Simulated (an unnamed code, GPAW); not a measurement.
# BN in line between two Rh chains: relaxation, then transmission at several levels

Aim: the conductance of BN in line between two Rh chains after relaxation, and whether geometry, basis or functional moves it most.

Main program and level: GPAW 26.7.0 and the unnamed code; unnamed-code plane waves; relaxation of the junction with the lead ends held, in the first sound run; inputs show where later runs differ.

**1. Starting point**

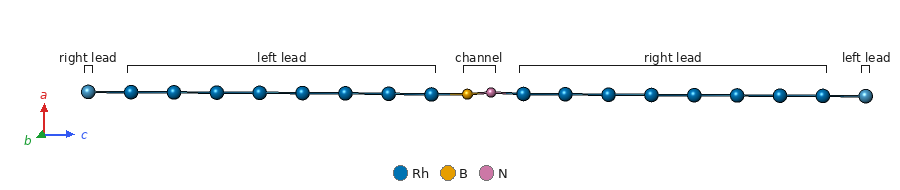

The cell as given, from the side, with the c axis across the page (rhodium blue, boron orange, nitrogen pink). Some periodic images of atoms are drawn too.

The cell holds 18 atoms: 16 Rh, 1 B and 1 N. Cell: a = 9.000 Å, b = 9.000 Å, c = 39.425 Å, α = 90.0°, β = 90.0°, γ = 90.0°. Regions: left lead, 8 atoms (8 Rh); channel, 2 atoms (1 B and 1 N); right lead, 8 atoms (8 Rh). Vacuum lies along a and b. The structure is stacked along c, and the current runs across the ab planes.

**2. Relaxation**

Transmission follows bond lengths closely, so the atoms between the held lead ends are relaxed first, from a slightly shaken start that lets symmetry break.

input.yaml

```yaml
crystal:
  lattice:
    - [9.0, 0.0, 0.0]
    - [0.0, 9.0, 0.0]
    - [0.0, 0.0, 39.425]
  atoms:
    - { symbol: Rh, position: [0.5, 0.5, 0.0291693088] }
    - { symbol: Rh, position: [0.5, 0.5, 0.0875079264] }
    - { symbol: Rh, position: [0.5, 0.5, 0.1458465441] }
    - { symbol: Rh, position: [0.5, 0.5, 0.2041851617] }
    - { symbol: Rh, position: [0.5, 0.5, 0.2625237793] }
    - { symbol: Rh, position: [0.5, 0.5, 0.320862397] }
    - { symbol: Rh, position: [0.4985588666, 0.4962330108, 0.3797137682] }
    - { symbol: Rh, position: [0.4963072847, 0.5067130519, 0.4382428246] }
    - { symbol: B, position: [0.4988024569, 0.5019017191, 0.4870449632] }
    - { symbol: "N", position: [0.5094465647, 0.4969224511, 0.5190958075] }
    - { symbol: Rh, position: [0.5017258021, 0.4990681632, 0.5632914634] }
    - { symbol: Rh, position: [0.5016892477, 0.5035874695, 0.6203988086] }
    - { symbol: Rh, position: [0.5, 0.5, 0.679137603] }
    - { symbol: Rh, position: [0.5, 0.5, 0.7374762207] }
    - { symbol: Rh, position: [0.5, 0.5, 0.7958148383] }
    - { symbol: Rh, position: [0.5, 0.5, 0.8541534559] }
    - { symbol: Rh, position: [0.5, 0.5, 0.9124920736] }
    - { symbol: Rh, position: [0.5, 0.5, 0.9708306912] }
kpoints:
  mp_grid: { grid: [1, 1, 2] }
hamiltonian:
  xc: pbe
scf:
  occupations: { method: fermi_dirac, width: 0.1 }
relax:
  f_tol: 0.03
  max_steps: 80
  constraints: [{ sites: [0, 1, 2, 3, 4, 5, 12, 13, 14, 15, 16, 17] }]
```

Started as:

```console
$ dft run input.yaml --threads 4 --pin off --max-ram 8192MiB --backend cpu --events-out ev --progress --plain --runs-dir out
```

Numbers of over 12 decimals in the logs are rounded to 6 here.

What it wrote:

```text
Engine: dft, x86_64-unknown-linux-gnu
Pseudopotentials: kind: paw
Pseudopotential: Rh, paw, valence charge 17, recommended cutoff 420 eV (normal), Rh.paw
Pseudopotential: B, paw, valence charge 3, recommended cutoff 420 eV (normal), B.paw
Pseudopotential: N, paw, valence charge 5, recommended cutoff 420 eV (normal), N.paw
Functional definition: PBE
  parameter kappa = 0.804
  parameter beta = 0.066725
  exchange = pbe_x(kappa = kappa, mu = beta*pi^2/3)
  correlation = pbe_c(beta = beta)
Crystal: 18 atoms, lattice volume = 3193.425 Å³
Basis set: ecut = 420 eV, 62359 PW (Γ), exchange–correlation on 128×128×540 points (8 copies of the dense FFT grid, shifted against one another)
Bands: 168, of which v1, the nominal top of the filled ones, is band 140 counted from 1 (139 counted from 0)
Symmetry: 1 space group operations
Space group: P1 (ITA 1), of the structure as read, at distance tolerance 1.5e-4 Å
k-points: 2
Non-local potential: Rh, projectors of the file, l = 0: 3, l = 1: 2, l = 2: 2, l = 3: 1
Non-local potential: B, projectors of the file, l = 0: 2, l = 1: 2, l = 2: 1
Non-local potential: N, projectors of the file, l = 0: 2, l = 1: 2, l = 2: 1
PAW form: soft (Blöchl's): semilocal exchange-correlation on the pseudo side does not see the compensation charge
PAW one-centre angular grid: Rh, 590 points (default); XC on 64 Gauss nodes
PAW one-centre angular grid: B, 110 points (default); XC on 64 Gauss nodes
PAW one-centre angular grid: N, 110 points (default); XC on 64 Gauss nodes
Initial density: superposition of atomic densities (neutral atoms: chi_scale 0, normalization atom), corrected by the library's trained network
Initial wavefunctions: pseudopotential atomic-orbital guess
Functional: x = pbe(κ = 0.804, μ = 0.219515), c = pbe(β = 0.066725)
SCF iter   1: F=—  HF=-102937.142291 eV  |F-HF|=—  |Δ(HF+E_count)|=         —  Δρ=3.74e-2  dr2=3.40e2  ethr=1.77e-3  ⟨swp⟩=6.5  Hψ=1258  notcnv=0  defer=1
preconditioner: auto → LDOS  [metal: Δε(μ)=0.091 eV  Ē_g=3.565 eV  σ=0.100 eV  W_gap=0.22  n_scr=330 (ndim 8)  ℏωp=8.1 eV  f_vac=0.762  D(μ)=28.85/eV (n_scr^D=112)  β→1.0]
SCF iter   2: F=—  HF=-102935.002080 eV  |F-HF|=—  |Δ(HF+E_count)|=    2.14e0  Δρ=3.69e-2  dr2=1.62e2  ethr=1.77e-3  ⟨swp⟩=4.5  Hψ=751  notcnv=0  defer=4
SCF iter   3: F=—  HF=-102933.365730 eV  |F-HF|=—  |Δ(HF+E_count)|=    1.64e0  Δρ=1.41e-2  dr2=2.46e1  ethr=1.77e-3  ⟨swp⟩=3.5  Hψ=625  notcnv=0  defer=4
SCF iter   4: F=—  HF=-102932.942690 eV  |F-HF|=—  |Δ(HF+E_count)|=   4.23e-1  Δρ=6.27e-3  dr2=2.89e0  ethr=1.77e-3  ⟨swp⟩=3.5  Hψ=536  notcnv=0  defer=4
SCF iter   5: F=—  HF=-102932.898610 eV  |F-HF|=—  |Δ(HF+E_count)|=   4.41e-2  Δρ=5.38e-3  dr2=2.21e0  ethr=1.03e-3  ⟨swp⟩=2.0  Hψ=544  notcnv=0  defer=4
SCF iter   6: F=—  HF=-102932.848639 eV  |F-HF|=—  |Δ(HF+E_count)|=   5.00e-2  Δρ=2.06e-3  dr2=7.57e-1  ethr=7.88e-4  ⟨swp⟩=1.0  Hψ=332  notcnv=0  defer=4
SCF iter   7: F=—  HF=-102932.850424 eV  |F-HF|=—  |Δ(HF+E_count)|=   1.78e-3  Δρ=1.33e-3  dr2=1.87e-1  ethr=2.70e-4  ⟨swp⟩=1.0  Hψ=332  notcnv=0  defer=4
SCF iter   8: F=—  HF=-102932.850653 eV  |F-HF|=—  |Δ(HF+E_count)|=   2.29e-4  Δρ=5.08e-4  dr2=2.35e-2  ethr=6.68e-5  ⟨swp⟩=1.0  Hψ=332  notcnv=0  defer=4
SCF iter   9: F=—  HF=-102932.850950 eV  |F-HF|=—  |Δ(HF+E_count)|=   2.97e-4  Δρ=1.52e-4  dr2=1.58e-3  ethr=8.38e-6  ⟨swp⟩=2.0  Hψ=370  notcnv=0  defer=4
SCF iter  10: F=—  HF=-102932.852273 eV  |F-HF|=—  |Δ(HF+E_count)|=   1.32e-3  Δρ=1.12e-4  dr2=1.68e-3  ethr=5.66e-7  ⟨swp⟩=2.0  Hψ=377  notcnv=0  defer=4
SCF iter  11: F=—  HF=-102932.852350 eV  |F-HF|=—  |Δ(HF+E_count)|=   7.71e-5  Δρ=3.84e-5  dr2=1.05e-4  ethr=5.66e-7  ⟨swp⟩=1.0  Hψ=332  notcnv=0  defer=4
SCF iter  12: F=-102932.852376 eV  HF=-102932.852381 eV  |F-HF|=5.51e-6  |Δ(HF+E_count)|=   3.11e-5  Δρ=1.87e-5  dr2=1.94e-5  ethr=8.04e-9  ⟨swp⟩=4.0  Hψ=1222  notcnv=0
SCF 1 converged in 12 iterations: F = -102932.852376 eV  dr2 = 1.94e-5
  greatest PAW one-centre occupation: 1.000 electrons in one spin orbital (limit 2), on the Rh atom at site 7 (counted from 0), in its partial waves of l = 0
relax step   1: F+E_penalty+E_count = -102932.85237586 eV  Δ(F+E_penalty+E_count) = +0.000e0 eV  max|allowed force component| = 3.583e0 eV/Å  Δτ_max = 0.0000 Å  (12 SCF iters, dr2 threshold 2.25e-5 eV, accepted)
Initial density: handed on by an earlier stage of this run
Initial wavefunctions: those handed on with the density
iter 1 solved again at ethr=1.40e-4 eV; its pass at ethr=3.10e-3 eV (dr2=3.91e-1 eV) is discarded
SCF iter   1: F=—  HF=-102933.218921 eV  |F-HF|=—  |Δ(HF+E_count)|=         —  Δρ=5.75e-3  dr2=3.55e-1  ethr=1.40e-4  ⟨swp⟩=1.0  Hψ=1035  notcnv=0  defer=4
preconditioner: auto → LDOS  [metal: Δε(μ)=0.141 eV  Ē_g=3.522 eV  σ=0.100 eV  W_gap=0.33  n_scr=330 (ndim 8)  ℏωp=8.1 eV  f_vac=0.772  D(μ)=46.31/eV (n_scr^D=248)  β→1.0]
SCF iter   2: F=—  HF=-102933.162265 eV  |F-HF|=—  |Δ(HF+E_count)|=   5.67e-2  Δρ=2.94e-3  dr2=1.23e-1  ethr=1.27e-4  ⟨swp⟩=2.0  Hψ=663  notcnv=0  defer=4
SCF iter   3: F=—  HF=-102933.137829 eV  |F-HF|=—  |Δ(HF+E_count)|=   2.44e-2  Δρ=5.63e-4  dr2=1.55e-2  ethr=4.39e-5  ⟨swp⟩=2.0  Hψ=631  notcnv=0  defer=4
SCF iter   4: F=—  HF=-102933.138119 eV  |F-HF|=—  |Δ(HF+E_count)|=   2.90e-4  Δρ=1.93e-4  dr2=1.74e-3  ethr=5.54e-6  ⟨swp⟩=2.0  Hψ=410  notcnv=0  defer=4
SCF iter   5: F=—  HF=-102933.138215 eV  |F-HF|=—  |Δ(HF+E_count)|=   9.66e-5  Δρ=9.87e-5  dr2=5.63e-4  ethr=6.21e-7  ⟨swp⟩=2.0  Hψ=469  notcnv=0  defer=4
SCF iter   6: F=—  HF=-102933.138299 eV  |F-HF|=—  |Δ(HF+E_count)|=   8.41e-5  Δρ=5.66e-5  dr2=1.51e-4  ethr=2.01e-7  ⟨swp⟩=2.0  Hψ=339  notcnv=0  defer=4
SCF iter   7: F=-102933.138346 eV  HF=-102933.138348 eV  |F-HF|=2.32e-6  |Δ(HF+E_count)|=   4.86e-5  Δρ=2.25e-5  dr2=2.24e-5  ethr=3.57e-8  ⟨swp⟩=3.0  Hψ=1059  notcnv=0
SCF 2 converged in 7 iterations: F = -102933.138346 eV  dr2 = 2.24e-5
  greatest PAW one-centre occupation: 1.000 electrons in one spin orbital (limit 2), on the Rh atom at site 11 (counted from 0), in its partial waves of l = 0
relax step   2: F+E_penalty+E_count = -102933.13834580 eV  Δ(F+E_penalty+E_count) = -2.860e-1 eV  max|allowed force component| = 1.503e0 eV/Å  Δτ_max = 0.0837 Å  (7 SCF iters, dr2 threshold 1.00e-4 eV, accepted)
iter 1 solved again at ethr=1.66e-4 eV; its pass at ethr=3.10e-3 eV (dr2=4.64e-1 eV) is discarded
SCF iter   1: F=—  HF=-102933.363951 eV  |F-HF|=—  |Δ(HF+E_count)|=         —  Δρ=6.76e-3  dr2=3.66e-1  ethr=1.66e-4  ⟨swp⟩=2.0  Hψ=1087  notcnv=0  defer=4
preconditioner: auto → LDOS  [metal: Δε(μ)=0.107 eV  Ē_g=3.526 eV  σ=0.100 eV  W_gap=0.25  n_scr=330 (ndim 8)  ℏωp=8.1 eV  f_vac=0.772  D(μ)=45.29/eV (n_scr^D=232)  β→1.0]
SCF iter   2: F=—  HF=-102933.324251 eV  |F-HF|=—  |Δ(HF+E_count)|=   3.97e-2  Δρ=4.21e-3  dr2=2.25e-1  ethr=1.31e-4  ⟨swp⟩=2.0  Hψ=664  notcnv=0  defer=4
SCF iter   3: F=—  HF=-102933.270990 eV  |F-HF|=—  |Δ(HF+E_count)|=   5.33e-2  Δρ=8.46e-4  dr2=2.68e-2  ethr=8.05e-5  ⟨swp⟩=2.0  Hψ=600  notcnv=0  defer=4
SCF iter   4: F=—  HF=-102933.270960 eV  |F-HF|=—  |Δ(HF+E_count)|=   3.03e-5  Δρ=2.75e-4  dr2=2.31e-3  ethr=9.59e-6  ⟨swp⟩=2.0  Hψ=340  notcnv=0  defer=4
SCF iter   5: F=—  HF=-102933.271070 eV  |F-HF|=—  |Δ(HF+E_count)|=   1.09e-4  Δρ=1.27e-4  dr2=4.65e-4  ethr=8.24e-7  ⟨swp⟩=2.0  Hψ=607  notcnv=0  defer=4
SCF iter   6: F=—  HF=-102933.271131 eV  |F-HF|=—  |Δ(HF+E_count)|=   6.13e-5  Δρ=5.12e-5  dr2=1.62e-4  ethr=1.66e-7  ⟨swp⟩=2.0  Hψ=424  notcnv=0  defer=4
SCF iter   7: F=-102933.271180 eV  HF=-102933.271189 eV  |F-HF|=9.23e-6  |Δ(HF+E_count)|=   5.84e-5  Δρ=2.40e-5  dr2=2.41e-5  ethr=3.57e-8  ⟨swp⟩=2.5  Hψ=993  notcnv=0
SCF 3 converged in 7 iterations: F = -102933.271180 eV  dr2 = 2.41e-5
relax step   3: F+E_penalty+E_count = -102933.27118010 eV  Δ(F+E_penalty+E_count) = -1.328e-1 eV  max|allowed force component| = 5.420e-1 eV/Å  Δτ_max = 0.1943 Å  (7 SCF iters, dr2 threshold 1.00e-4 eV, accepted)
[...]
relax step   4: F+E_penalty+E_count = -102933.41133907 eV  Δ(F+E_penalty+E_count) = -1.402e-1 eV  max|allowed force component| = 9.010e-1 eV/Å  Δτ_max = 0.2000 Å  (8 SCF iters, dr2 threshold 3.82e-5 eV, accepted)
[...]
relax step   5: F+E_penalty+E_count = -102933.52850663 eV  Δ(F+E_penalty+E_count) = -1.172e-1 eV  max|allowed force component| = 5.304e-1 eV/Å  Δτ_max = 0.2000 Å  (7 SCF iters, dr2 threshold 1.00e-4 eV, accepted)
[...]
relax step   6: F+E_penalty+E_count = -102933.55954928 eV  Δ(F+E_penalty+E_count) = -3.104e-2 eV  max|allowed force component| = 2.560e-1 eV/Å  Δτ_max = 0.1639 Å  (8 SCF iters, dr2 threshold 9.75e-5 eV, accepted)
[...]
relax step   7: F+E_penalty+E_count = -102933.55985357 eV  Δ(F+E_penalty+E_count) = -3.043e-4 eV  max|allowed force component| = 2.249e-1 eV/Å  Δτ_max = 0.0954 Å  (8 SCF iters, dr2 threshold 1.53e-5 eV, accepted)
[...]
relax step   8: F+E_penalty+E_count = -102933.56445887 eV  Δ(F+E_penalty+E_count) = -4.605e-3 eV  max|allowed force component| = 9.203e-2 eV/Å  Δτ_max = 0.0488 Å  (7 SCF iters, dr2 threshold 1.18e-5 eV, accepted)
[...]
relax step   9: F+E_penalty+E_count = -102933.56475009 eV  Δ(F+E_penalty+E_count) = -2.912e-4 eV  max|allowed force component| = 1.920e-2 eV/Å  Δτ_max = 0.0143 Å  (6 SCF iters, dr2 threshold 1.42e-6 eV, accepted)
iter 1 solved again at ethr=2.60e-10 eV; its pass at ethr=3.10e-3 eV (dr2=7.29e-7 eV) is discarded
SCF iter   1: F=—  HF=-102933.564702 eV  |F-HF|=—  |Δ(HF+E_count)|=         —  Δρ=3.54e-6  dr2=7.23e-7  ethr=2.60e-10  ⟨swp⟩=2.0  Hψ=883  notcnv=0  defer=5
preconditioner: auto → LDOS  [metal: Δε(μ)=0.059 eV  Ē_g=3.419 eV  σ=0.100 eV  W_gap=0.15  n_scr=330 (ndim 8)  ℏωp=8.1 eV  f_vac=0.771  D(μ)=47.18/eV (n_scr^D=264)  β→1.0]
SCF iter   2: F=—  HF=-102933.564751 eV  |F-HF|=—  |Δ(HF+E_count)|=   4.89e-5  Δρ=3.01e-6  dr2=3.55e-7  ethr=2.58e-10  ⟨swp⟩=3.0  Hψ=643  notcnv=0  defer=5
SCF iter   3: F=-102933.564751 eV  HF=-102933.564751 eV  |F-HF|=4.31e-8  |Δ(HF+E_count)|=   1.35e-8  Δρ=1.39e-6  dr2=9.93e-8  ethr=3.57e-11  ⟨swp⟩=3.0  Hψ=1241  notcnv=0
SCF 10 converged in 3 iterations: F = -102933.564751 eV  dr2 = 9.93e-8
relax step  10: F+E_penalty+E_count = -102933.56475057 eV  Δ(F+E_penalty+E_count) = -4.754e-7 eV  max|allowed force component| = 1.936e-2 eV/Å  Δτ_max = 0.0000 Å  (3 SCF iters, accepted)
SCF converged after 3 iterations
Free energy (F): -102933.564751 eV
Harris-Foulkes:  -102933.564751 eV  (|F-HF|=4.31e-8)
Internal energy: -102931.999961 eV  (E = F + TS)
E sigma→0 (E₀):  -102932.782356 eV
Entropy (-TS):   -1.564790 eV (-86.933 meV/atom)
Fermi energy:    -3.346251 eV
--- Per-component energies (eV) ---
  E_band       = -8089.222807
  E_kinetic    = 9329.279306
  E_local      = -96222.560845  (includes V_loc(G=0)·N_el)
  E_nonlocal   = 5827.078606
  E_hartree    = 40939.038393
  E_xc         = -3576.150813
  E_vxc        = -4477.288582  (∫ρ·V_xc dr)
  E_paw        = -57636.895871  (= ΣΔE_a)
  E_vpaw       = -4423.821007  (= ΣTr[D̂ρ^β])
  E_aug_tail   = 0.014331  (compensation charges beyond the density's cutoff)
  E_ewald      = -1591.803068
  E_smearing   = -1.564790  (= −TS)
  E_closure    = -0.000000  (closes the sum)
  Σ components = -102933.564751   (vs F -102933.564751, Δ=0.00e0)
--- Forces (eV/Å), atoms counted from 1 ---
  atom   1  Rh    -0.00260160     0.00744633     0.08726092
  atom   2  Rh     0.00134266    -0.00576595     0.00665581
  atom   3  Rh    -0.00195193     0.00614625    -0.16346818
  atom   4  Rh    -0.00635337     0.01372963    -0.04080736
  atom   5  Rh     0.02792864    -0.06722030     0.37072729
  atom   6  Rh    -0.01847023     0.05594147     0.20213938
  atom   7  Rh    -0.00013115    -0.00062363    -0.00043072
  atom   8  Rh    -0.00219150     0.00142869     0.00080223
  atom   9  B      0.00101710     0.00138298    -0.01935952
  atom  10  N     -0.00244996    -0.00020843     0.01510096
  atom  11  Rh     0.00209184    -0.00365735     0.00461525
  atom  12  Rh    -0.00170127    -0.00248557     0.00370107
  atom  13  Rh    -0.02123981    -0.00059401    -0.52957745
  atom  14  Rh     0.02669506    -0.00262775     0.19651813
  atom  15  Rh    -0.00281158     0.00364285    -0.02425884
  atom  16  Rh    -0.00178600    -0.00355087    -0.09507023
  atom  17  Rh     0.00075158     0.00262716    -0.03206462
  atom  18  Rh     0.00181964    -0.00552210     0.01747282
  max |Σ_I F_I| component: 8.94e-5 eV/Å
--- Relaxed structure (10 steps of the walk, 10 accepted, 0 SCFs on fresh bases) ---
  F+E_penalty+E_count = -102933.56475057 eV   max|allowed force component| = 1.936e-2 eV/Å
  atoms:
    - { symbol: Rh, position: [0.5, 0.5, 0.029169] }
    - { symbol: Rh, position: [0.5, 0.5, 0.0875079264] }
    - { symbol: Rh, position: [0.5, 0.5, 0.1458465441] }
    - { symbol: Rh, position: [0.5, 0.5, 0.2041851617] }
    - { symbol: Rh, position: [0.5, 0.5, 0.2625237793] }
    - { symbol: Rh, position: [0.5, 0.5, 0.320862397] }
    - { symbol: Rh, position: [0.511574, 0.473184, 0.378549] }
    - { symbol: Rh, position: [0.469708, 0.585493, 0.433059] }
    - { symbol: B, position: [0.497320, 0.513424, 0.479947] }
    - { symbol: N, position: [0.503045, 0.499305, 0.513728] }
    - { symbol: Rh, position: [0.502733, 0.498054, 0.561547] }
    - { symbol: Rh, position: [0.506221, 0.499529, 0.618189] }
    - { symbol: Rh, position: [0.5, 0.5, 0.679137603] }
    - { symbol: Rh, position: [0.5, 0.5, 0.7374762207] }
    - { symbol: Rh, position: [0.5, 0.5, 0.7958148383] }
    - { symbol: Rh, position: [0.5, 0.5, 0.854153] }
    - { symbol: Rh, position: [0.5, 0.5, 0.9124920736] }
    - { symbol: Rh, position: [0.5, 0.5, 0.9708306912] }
```

It took 80 s on 4 threads of Intel Xeon 6975P-C (Granite Rapids), shared host; peak memory 4.8 GiB; 5 min of CPU time.

The steps of the relaxation:

```
step  energy less that of the first step (eV)  largest force component (eV/Å)
   1                                   0.0000                          3.5835
   2                                  -0.2860                          1.5031
   3                                  -0.4188                          0.5420
   4                                  -0.5590                          0.9010
   5                                  -0.6761                          0.5304
   6                                  -0.7072                          0.2560
   7                                  -0.7075                          0.2249
   8                                  -0.7121                          0.0920
   9                                  -0.7124                          0.0192
  10                                  -0.7124                          0.0194
```

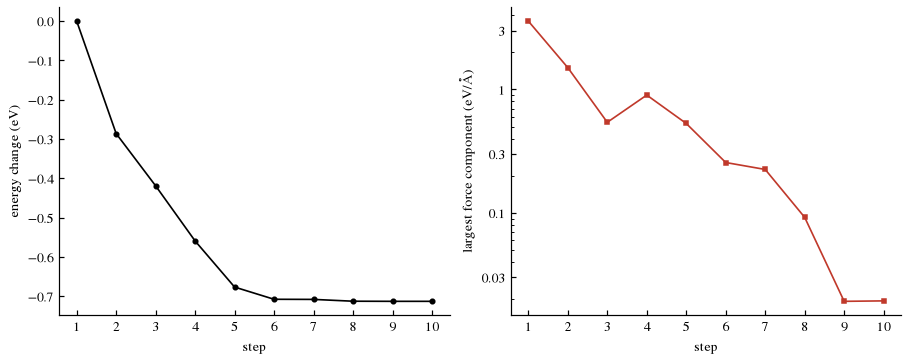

Energy and largest force along the relaxation.

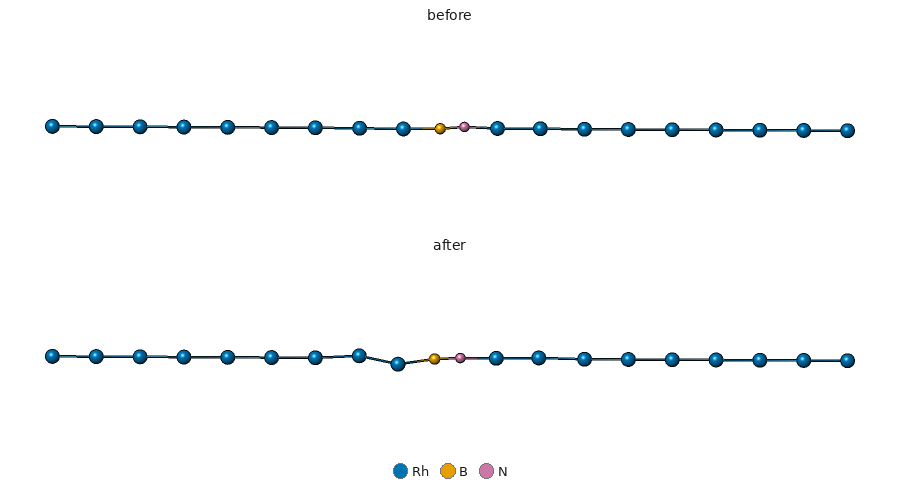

The structure before and after the relaxation, drawn at the same scale.

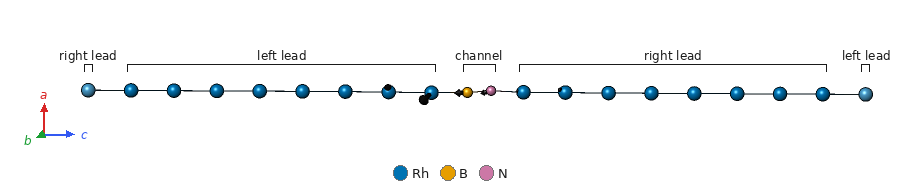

Displacements in the relaxation, exaggerated; the longest in the cell stands for 0.78 Å. Some periodic images of atoms are drawn too.

The atoms that moved most (Å):

| atom | dx | dy | dz | length |
| --- | --- | --- | --- | --- |
| Rh8 | -0.239 | 0.709 | -0.204 | 0.776 |
| B9 | -0.013 | 0.104 | -0.280 | 0.299 |
| Rh7 | 0.117 | -0.207 | -0.046 | 0.243 |
| N10 | -0.058 | 0.021 | -0.212 | 0.220 |
| Rh12 | 0.041 | -0.037 | -0.087 | 0.103 |
| Rh11 | 0.009 | -0.009 | -0.069 | 0.070 |

The relaxed structure:

```cif
data_structure
_symmetry_space_group_name_H-M 'P 1'
_symmetry_Int_Tables_number 1
_cell_length_a 9.0000
_cell_length_b 9.0000
_cell_length_c 39.4250
_cell_angle_alpha 90.000
_cell_angle_beta 90.000
_cell_angle_gamma 90.000
_cell_volume 3193.43
loop_
_atom_site_label
_atom_site_type_symbol
_atom_site_fract_x
_atom_site_fract_y
_atom_site_fract_z
_atom_site_occupancy
Rh1 Rh 0.50000 0.50000 0.02917 1
Rh2 Rh 0.50000 0.50000 0.08751 1
Rh3 Rh 0.50000 0.50000 0.14585 1
Rh4 Rh 0.50000 0.50000 0.20419 1
Rh5 Rh 0.50000 0.50000 0.26252 1
Rh6 Rh 0.50000 0.50000 0.32086 1
Rh7 Rh 0.51157 0.47318 0.37855 1
Rh8 Rh 0.46971 0.58549 0.43306 1
B9 B 0.49732 0.51342 0.47995 1
N10 N 0.50305 0.49930 0.51373 1
Rh11 Rh 0.50273 0.49805 0.56155 1
Rh12 Rh 0.50622 0.49953 0.61819 1
Rh13 Rh 0.50000 0.50000 0.67914 1
Rh14 Rh 0.50000 0.50000 0.73748 1
Rh15 Rh 0.50000 0.50000 0.79581 1
Rh16 Rh 0.50000 0.50000 0.85415 1
Rh17 Rh 0.50000 0.50000 0.91249 1
Rh18 Rh 0.50000 0.50000 0.97083 1
```

This step gave:

```yaml
free_energy: -102933.5648 eV
smearing_term_ts: 1.565 eV
symmetry_operations: 1
```

The relaxation lowered the energy of the cell by 0.712 eV.

[end of part 1 of 4]

[Logs are printed without paths, hosts, clocks, repeated set-up lines and the standing remarks that a program may print on its own settings, such as how far it seeks lower states.]

[Hosts, paths, dates, database ids (printed as entryN), source tags and the programs' standing remarks are cut or masked in the printed files.]
